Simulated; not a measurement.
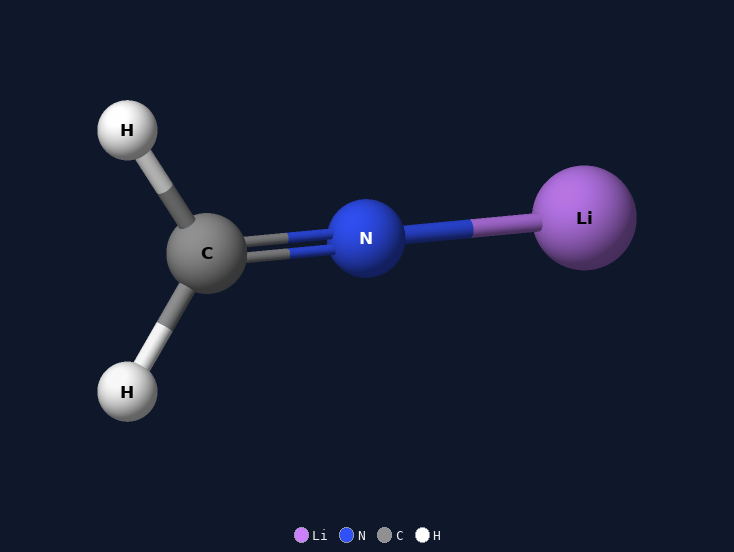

Simulated data, not a measurement (program: the program).

The picture shows a molecular structure as a ball-and-stick model. Double and triple bonds are drawn as two and three sticks.

Description:

Formula CH₂LiN. SMILES: `[Li][N]=C`. Among its groups: imine. The point group is C2v. All atoms lie on one plane. Coordination: 1 N linear; 1 C trigonal planar.

Run time: the PBE0-D4/def2-TZVP relaxation behind this (5 atoms in its input) needed 7.5 s on 2 threads of Arm Neoverse V1. The host was shared with other jobs. The program was a development build.
